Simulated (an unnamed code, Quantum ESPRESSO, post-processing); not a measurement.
# Gate doping of Sc2CCl2 MXene, 1 layer, part 4 of 7

How rigid are the bands of Sc2CCl2 MXene, 1 layer under field-effect doping?

Quantum ESPRESSO 7.5; plane-wave DFT, PBE, GBRV ultrasoft pseudopotentials; geometry by the unnamed code with PAW datasets.

So far. Step 3 (Ground state: neutral sheet, no gate): The run needed 24 iterations to bring the estimated error under 1e-07 Ry. Step 6 (Band structure: neutral sheet, no gate): Along this path the valence top lies at Γ and the conduction bottom at M.

## Step 7: SCF with pw.x: charge 0.018 e against a gate

gate = .true. adds a charged plate at zgate that balances tot_charge; a barrier (block_1 to block_2, block_height) keeps the electrons off it, and dipfield leaves the far side free of field. Negative tot_charge adds electrons. The total energies that the log prints beside a gate are not used here.

g1.in

```
&control
  prefix = 'g1'
  outdir = './out'
  pseudo_dir = './pseudo'
  calculation = 'scf'
  tprnfor = .true.
  tefield = .true.
  dipfield = .true.
  gate = .true.
/
&system
  ibrav = 0
  nat = 5
  ntyp = 3
  ecutwfc = 40
  ecutrho = 200
  occupations = 'smearing'
  smearing = 'fd'
  degauss = 0.004
  edir = 3
  emaxpos = 0.194928
  eopreg = 0.01
  eamp = 0.0
  zgate = 0.206928
  block = .true.
  block_1 = 0.135573
  block_2 = 0.278282
  block_height = 2.0
  tot_charge = 0.018
  nbnd = 26
/
&electrons
  conv_thr = 1e-07
  mixing_beta = 0.4
  electron_maxstep = 120
  mixing_mode = 'local-TF'
  startingpot = 'file'
/
ATOMIC_SPECIES
  Cl  35.4500  cl_pbe_v1.4.uspp.F.UPF
  Sc  44.9559  sc_pbe_v1.uspp.F.UPF
  C   12.0110  c_pbe_v1.2.uspp.F.UPF
CELL_PARAMETERS angstrom
  3.44330453668881 0.00000000000000 0.00000000000000
  -1.72165226834440 2.98198920173872 -0.00000000000000
  0.00000000000000 -0.00000000000000 28.02912625740000
ATOMIC_POSITIONS crystal
  Cl  0.333333333333 0.666666666667 0.396454155188
  Sc  0.666666666667 0.333333333333 0.456107109714
  C   -0.000000000000 -0.000000000000 0.499999990025
  Sc  0.333333333333 0.666666666667 0.543892841122
  Cl  0.666666666667 0.333333333333 0.603545903951
K_POINTS automatic
  12 12 1 0 0 0
```

Command:

```bash
$ cp -r out/g0.save out/g1.save
$ OMP_NUM_THREADS=1 mpirun -n 4 pw.x -nk 4 -in g1.in > g1.out
```

Log:

```text
[banner, memory and clock lines left out]
Program PWSCF v.7.5 starts
[citation notice left out]

[...]
Message from routine setup:
[...]
bravais-lattice index     =            0
     lattice parameter (alat)  =       6.5069  a.u.
     unit-cell volume          =    1942.1719 (a.u.)^3
     number of atoms/cell      =            5
     number of atomic types    =            3
     number of electrons       =        39.98
     number of Kohn-Sham states=           26
     kinetic-energy cutoff     =      40.0000  Ry
     charge density cutoff     =     200.0000  Ry
     scf convergence threshold =      1.0E-07
     mixing beta               =       0.4000
     number of iterations used =            8  local-TF  mixing
     Exchange-correlation= SLA  PW   PBE  PBE
                           (   1   4   3   4   0   0   0)

[...]
PseudoPot. # 1 for Cl read from file:
     ./pseudo/cl_pbe_v1.4.uspp.F.UPF
     Pseudo is Ultrasoft + core correction, Zval =  7.0
     Generated by new atomic code, or converted to UPF format
     Using radial grid of  909 points,  6 beta functions with:
                l(1) =   0
                l(2) =   0
                l(3) =   1
                l(4) =   1
                l(5) =   2
                l(6) =   2
     Q(r) pseudized with  8 coefficients,  rinner =    1.300   1.300   1.300
                                                       1.300   1.300

     PseudoPot. # 2 for Sc read from file:
     ./pseudo/sc_pbe_v1.uspp.F.UPF
     Pseudo is Ultrasoft + core correction, Zval = 11.0
     Generated by new atomic code, or converted to UPF format
     Using radial grid of  849 points,  6 beta functions with:
                l(1) =   0
                l(2) =   0
                l(3) =   1
                l(4) =   1
                l(5) =   2
                l(6) =   2
     Q(r) pseudized with  6 coefficients,  rinner =    1.200   1.200   1.200
                                                       1.200   1.200

     PseudoPot. # 3 for C  read from file:
     ./pseudo/c_pbe_v1.2.uspp.F.UPF
     Pseudo is Ultrasoft + core correction, Zval =  4.0
     Generated by new atomic code, or converted to UPF format
     Using radial grid of  721 points,  4 beta functions with:
                l(1) =   0
                l(2) =   0
                l(3) =   1
                l(4) =   1
     Q(r) pseudized with  8 coefficients,  rinner =    1.100   1.100   1.100

     atomic species   valence    mass     pseudopotential
     Cl                7.00    35.45000     Cl( 1.00)
     Sc               11.00    44.95590     Sc( 1.00)
     C                 4.00    12.01100     C ( 1.00)

      6 Sym. Ops. (no inversion) found

                                    s                        frac. trans.

      isym =  1     identity

 cryst.   s( 1) = (     1          0          0      )
                  (     0          1          0      )
                  (     0          0          1      )

 cart.    s( 1) = (  1.0000000 -0.0000000  0.0000000 )
                  (  0.0000000  1.0000000  0.0000000 )
                  (  0.0000000  0.0000000  1.0000000 )

      isym =  2     120 deg rotation - cryst. axis [0,0,1]

 cryst.   s( 2) = (     0          1          0      )
                  (    -1         -1          0      )
                  (     0          0          1      )

 cart.    s( 2) = ( -0.5000000 -0.8660254  0.0000000 )
                  (  0.8660254 -0.5000000  0.0000000 )
                  (  0.0000000  0.0000000  1.0000000 )

      isym =  3     120 deg rotation - cryst. axis [0,0,-1]

 cryst.   s( 3) = (    -1         -1          0      )
                  (     1          0          0      )
                  (     0          0          1      )

 cart.    s( 3) = ( -0.5000000  0.8660254  0.0000000 )
                  ( -0.8660254 -0.5000000  0.0000000 )
                  (  0.0000000  0.0000000  1.0000000 )

      isym =  4     inv. 180 deg rotation - cart. axis [1,0,0]

 cryst.   s( 4) = (    -1          0          0      )
                  (     1          1          0      )
                  (     0          0          1      )

 cart.    s( 4) = ( -1.0000000  0.0000000  0.0000000 )
                  (  0.0000000  1.0000000  0.0000000 )
                  (  0.0000000  0.0000000  1.0000000 )

      isym =  5     inv. 180 deg rotation - cryst. axis [0,1,0]

 cryst.   s( 5) = (     1          1          0      )
                  (     0         -1          0      )
                  (     0          0          1      )

 cart.    s( 5) = (  0.5000000  0.8660254  0.0000000 )
                  (  0.8660254 -0.5000000  0.0000000 )
                  (  0.0000000  0.0000000  1.0000000 )

      isym =  6     inv. 180 deg rotation - cryst. axis [1,1,0]

 cryst.   s( 6) = (     0         -1          0      )
                  (    -1          0          0      )
                  (     0          0          1      )

 cart.    s( 6) = (  0.5000000 -0.8660254  0.0000000 )
                  ( -0.8660254 -0.5000000  0.0000000 )
                  (  0.0000000  0.0000000  1.0000000 )

[...]
number of k points=    19  Fermi-Dirac smearing, width (Ry)=  0.0040
[...]
Dense  grid:    92969 G-vectors     FFT dimensions: (  30,  30, 240)

     Smooth grid:    66243 G-vectors     FFT dimensions: (  27,  27, 216)

[...]
Dipole                0.1579 Ry au,          0.4014 Debye
[...]
total energy              =    -265.10644194 Ry
     estimated scf accuracy    <       0.00000212 Ry

     iteration # 14     ecut=    40.00 Ry     beta= 0.40
[...]
[...]
------------------
[...]
negative rho (up, down):  3.106E-02 0.000E+00

[...]
Dipole                0.1616 Ry au,          0.4107 Debye
[...]
total energy              =    -265.10644207 Ry
     estimated scf accuracy    <       0.00000103 Ry

     iteration # 15     ecut=    40.00 Ry     beta= 0.40
[...]
[...]
------------------
[...]
negative rho (up, down):  3.109E-02 0.000E+00

[...]
Dipole                0.1621 Ry au,          0.4121 Debye
[...]
total energy              =    -265.10644203 Ry
     estimated scf accuracy    <       0.00000026 Ry

     iteration # 16     ecut=    40.00 Ry     beta= 0.40
[...]
[...]
------------------
[...]
negative rho (up, down):  3.110E-02 0.000E+00

[...]
Dipole                0.1626 Ry au,          0.4132 Debye
[...]
End of self-consistent calculation

          k = 0.0000 0.0000 0.0000 (  8447 PWs)   bands (ev):

   -50.3513 -50.3022 -29.1429 -28.8815 -28.8815 -28.8815 -28.8354 -28.8354
   -17.3762 -17.2613 -10.6901  -6.3934  -5.5019  -4.3248  -4.3248  -4.1206
    -4.1206  -2.7904  -1.9199  -1.9199   0.5588   0.5588   0.8513   1.9240
     1.9242   2.0144

     occupation numbers
     1.0000   1.0000   1.0000   1.0000   1.0000   1.0000   1.0000   1.0000
     1.0000   1.0000   1.0000   1.0000   1.0000   1.0000   1.0000   1.0000
     1.0000   1.0000   0.7609   0.7609   0.0000   0.0000   0.0000   0.0000
     0.0000   0.0000

          k = 0.0000 0.0962 0.0000 (  8379 PWs)   bands (ev):

   -50.3492 -50.3013 -29.1372 -28.9142 -28.8868 -28.8658 -28.8480 -28.8368
   -17.3415 -17.2273 -10.6370  -6.3190  -5.5498  -4.4557  -4.3513  -4.3435
    -4.1581  -2.7493  -2.1488  -1.9777   0.4368   0.6707   0.9151   1.8542
     1.9525   1.9777

     occupation numbers
     1.0000   1.0000   1.0000   1.0000   1.0000   1.0000   1.0000   1.0000
     1.0000   1.0000   1.0000   1.0000   1.0000   1.0000   1.0000   1.0000
     1.0000   1.0000   0.9953   0.9020   0.0000   0.0000   0.0000   0.0000
     0.0000   0.0000

[...]
the Fermi energy is    -1.8569 ev

!    total energy              =    -265.10644206 Ry
     estimated scf accuracy    <       0.00000006 Ry
     smearing contrib. (-TS)   =      -0.00024459 Ry
     internal energy E=F+TS    =    -265.10619747 Ry

     The total energy is F=E-TS. E is the sum of the following terms:
     one-electron contribution =   -2812.77086109 Ry
     hartree contribution      =    1405.90941480 Ry
     xc contribution           =     -49.30370305 Ry
     ewald contribution        =    1188.41286804 Ry
     electric field correction =       0.00017098 Ry
     gate field correction     =       2.64591285 Ry

     convergence has been achieved in  16 iterations

     negative rho (up, down):  3.110E-02 0.000E+00

     Forces acting on atoms (cartesian axes, Ry/au):

     atom    1 type  1   force =     0.00000000    0.00000000    0.00275128
     atom    2 type  2   force =     0.00000000    0.00000000   -0.00578394
     atom    3 type  3   force =     0.00000000   -0.00000000    0.00221687
     atom    4 type  2   force =     0.00000000    0.00000000    0.00096703
     atom    5 type  1   force =     0.00000000    0.00000000   -0.00015125
     The non-local contrib.  to forces
     atom    1 type  1   force =     0.00000000   -0.00000000    0.16667751
     atom    2 type  2   force =     0.00000000    0.00000000   -0.12775990
     atom    3 type  3   force =     0.00000000    0.00000000    0.00423182
     atom    4 type  2   force =    -0.00000000    0.00000000    0.13324604
     atom    5 type  1   force =     0.00000000    0.00000000   -0.15649396
     The ionic contribution  to forces
     atom    1 type  1   force =     0.00000000   -0.00000000  -57.19733255
     atom    2 type  2   force =    -0.00000000    0.00000000  -42.04785578
     atom    3 type  3   force =     0.00000000    0.00000000    0.00000426
     atom    4 type  2   force =     0.00000000   -0.00000000   42.04785230
     atom    5 type  1   force =    -0.00000000    0.00000000   57.19733178
     The local contribution  to forces
     atom    1 type  1   force =     0.00000000   -0.00000000   57.07726377
     atom    2 type  2   force =    -0.00000000    0.00000000   42.23090733
     atom    3 type  3   force =    -0.00000000    0.00000000    0.01655352
     atom    4 type  2   force =     0.00000000   -0.00000000  -42.13934575
     atom    5 type  1   force =    -0.00000000    0.00000000  -57.01988905
     The core correction contribution to forces
     atom    1 type  1   force =    -0.00000000    0.00000000   -0.00252788
     atom    2 type  2   force =     0.00000000   -0.00000000   -0.00447368
     atom    3 type  3   force =     0.00000000   -0.00000000   -0.00003478
     atom    4 type  2   force =    -0.00000000    0.00000000    0.00460458
     atom    5 type  1   force =     0.00000000   -0.00000000    0.00227764
     The Hubbard contrib.    to forces
     atom    1 type  1   force =     0.00000000    0.00000000    0.00000000
     atom    2 type  2   force =     0.00000000    0.00000000    0.00000000
     atom    3 type  3   force =     0.00000000    0.00000000    0.00000000
     atom    4 type  2   force =     0.00000000    0.00000000    0.00000000
     atom    5 type  1   force =     0.00000000    0.00000000    0.00000000
     The SCF correction term to forces
     atom    1 type  1   force =    -0.00000000    0.00000000    0.00020591
     atom    2 type  2   force =    -0.00000001    0.00000000    0.00057429
     atom    3 type  3   force =     0.00000000    0.00000000    0.00008508
     atom    4 type  2   force =    -0.00000000   -0.00000000   -0.00012772
     atom    5 type  1   force =     0.00000000    0.00000000    0.00027260

     Gate contribution to forces:
     atom    1 type  1   force =     0.00000000   -0.00000000   -0.02681367
     atom    2 type  2   force =     0.00000000   -0.00000000   -0.03404000
     atom    3 type  3   force =     0.00000000   -0.00000000   -0.01021204
     atom    4 type  2   force =     0.00000000   -0.00000000   -0.02212621
     atom    5 type  1   force =     0.00000000   -0.00000000   -0.00892846

     Total force =     0.006848     Total SCF correction =     0.000686
     SCF correction compared to forces is large: reduce conv_thr to get better values

[...]
```

This step gave:

| Quantity | Value |
| --- | --- |
| Fermi energy | -1.857 eV |

The run needed 16 iterations to bring the estimated error under 1e-07 Ry.

## Step 8: Valence density

g1.rho.in

```
&inputpp
  prefix = 'g1'
  outdir = './out'
  filplot = 'g1.rho.dat'
  plot_num = 0
/
```

Command:

```bash
$ OMP_NUM_THREADS=1 mpirun -n 4 pp.x -in g1.rho.in > g1.rho.out
```

Numbers from this step:

| Property | Result |
| --- | --- |
| electrons by integration | 39.98 e |

The density integrates to 39.982 electrons, as the 39.98 of the input ask.

## Step 9: Potential by pp.x

The potential should show the barrier, the kink at the plate, the step of the dipole correction and a flat far side.

g1.pot.in

```
&inputpp
  prefix = 'g1'
  outdir = './out'
  filplot = 'g1.pot.dat'
  plot_num = 11
/
```

Command:

```bash
$ OMP_NUM_THREADS=1 mpirun -n 4 pp.x -in g1.pot.in > g1.pot.out
```

Log:

```text
[banner, memory and clock lines left out]
Program POST-PROC v.7.5 starts
[citation notice left out]

[...]
./out/g1.save/

[...]
negative rho (up, down):  3.110E-02 0.000E+00

     Adding external electric field

     Computed dipole along edir(3) :
        Dipole                0.1626 Ry au,          0.4132 Debye
        Dipole field          0.0011 Ry au,

        Potential amp.       -0.1103 Ry
        Total length         52.4377 bohr

     Calling punch_plot, plot_num =  11

     Adding external electric field

     Computed dipole along edir(3) :
        Dipole                0.1626 Ry au,          0.4132 Debye
        Dipole field          0.0011 Ry au,

        Potential amp.       -0.1103 Ry
        Total length         52.4377 bohr

     Writing data to file  g1.pot.dat
     Message from routine chdens:
     namelist plot not found or invalid, exiting
```

The potential energy, planar mean oscillates, so the rows of the table below give means over windows of 2.5 Å about each position, cut where the curve ends. Its maxima inside the range that stand out by 2 % of the span (Å: eV): 5.8: 34.6, 11.9: -2.38, 13.5: -4.07, 14.5: -4.07, 16.1: -2.46. Its minima: 11.1: -12.2, 12.7: -10.3, 14.0: -5.93, 15.3: -10.3, 16.9: -12.3.

Electrostatic potential energy of an electron, with the sawtooth; zero at the Fermi level. Table of potential energy, planar mean by z; means over each step:

```csv
z (Å),"potential energy, planar mean (eV)"
0.0,5.90
2.5,5.92
5.0,31.5
7.5,22.2
10.0,1.44
12.5,-6.42
15.0,-6.18
17.5,-1.52
20.0,5.89
22.5,5.90
25.0,5.90
27.5,5.90
```

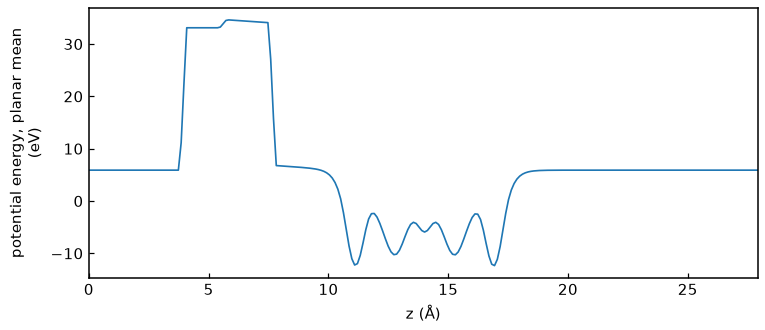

Potential energy, planar mean against z.

## Step 10: Induced charge

The planar mean oscillates, so the rows of the table below give means over windows of 2 Å about each position, cut where the curve ends. Its maxima inside the range that stand out by 2 % of the span (Å: e/Å³): 11.9: 4.8e-4, 13.7: -1.2e-4, 15.2: 1.4e-4. Its minima: 10.3: -0.00118, 12.7: -4.9e-4, 14.0: -4.0e-4, 16.9: -5.8e-5.

Planar mean against z; means over each step:

```csv
z (Å),planar mean (e/Å³)
4,-1.3e-9
6,-4.4e-7
8,-4.0e-5
10,-7.0e-4
12,-1.7e-5
14,-1.5e-4
16,2.9e-5
18,-2.3e-6
20,1.6e-7
22,0
```

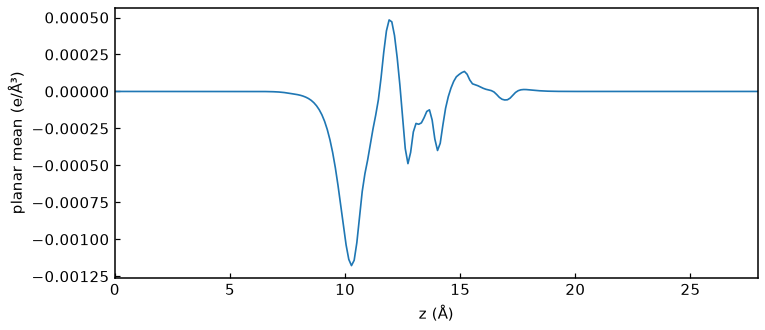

Planar mean, plotted against z.

The running integral, electrons below z by z:

```csv
z (Å),"running integral, electrons below z (e/Å²)"
6,-5.3e-8
8,-1.4e-5
10,-6.4e-4
12,-0.00141
14,-0.00175
16,-0.00173
18,-0.00176
20,-0.00175
22,-0.00175
24,-0.00175
26,-0.00175
```

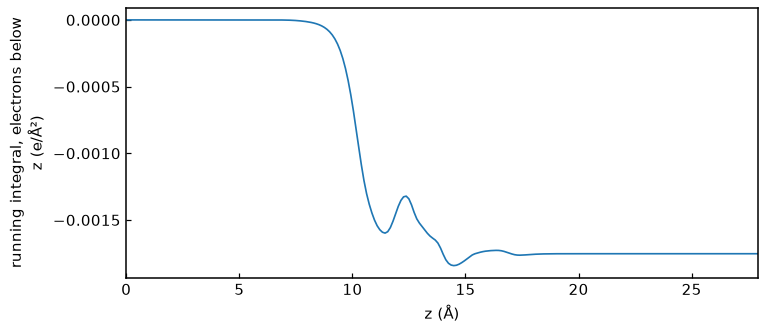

Running integral, electrons below z against z.

(Part 4 of 7 ends here.)

[Logs are printed without paths, hosts, clocks, repeated set-up lines and the standing remarks that a program may print on its own settings, such as how far it seeks lower states.]

[Hosts, paths, dates, database ids (printed as entryN), source tags and the programs' standing remarks are cut or masked in the printed files.]

[Maps of the electrostatic potential energy from the unnamed code leave out the sawtooth potential of an applied field or a dipole correction, so their vacuum need not be flat; planar profiles and work functions include it.]
